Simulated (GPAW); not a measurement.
# CaBr₂: electron bands

A single layer of CaBr₂ with a hexagonal cell, 3.1 Å from its lowest to its highest nuclei, a = 4.120 Å in the plane. These bands were taken from an LDA calculation by GPAW (a plane-wave cutoff of 450 eV). Dots are the computed points. Zero is the top of the valence band.

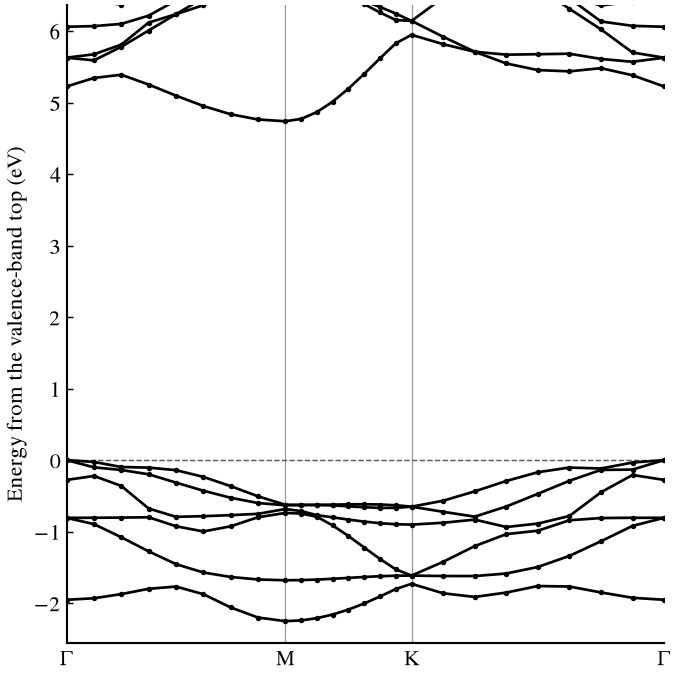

## Read from the plot

1. Where on the path does the valence band peak?
2. Where is the bottom of the conduction band?
3. Is the gap on this path direct, and how large is it?

## Answers

1. At Γ.
2. At M.
3. Indirect, 4.74 eV; the smallest vertical gap is 5.19 eV.

Gaps from LDA tend to fall short of measured ones, often by a third or more. Spin–orbit coupling isn't included.

Wall times in the study that this comes from, which may hold more runs than are used here (GPAW, LDA, CaBr2, 3 atoms, cutoff 450 eV), all on 4 MPI ranks of Arm Neoverse V1, shared host:

| run | k-mesh | wall time |
| --- | --- | --- |
| SCF | 9×9×1 | 9.6 s |
| bands | – | 18 s |

Each time is that of one step. Some steps read the files of earlier runs, which need not all be listed here.
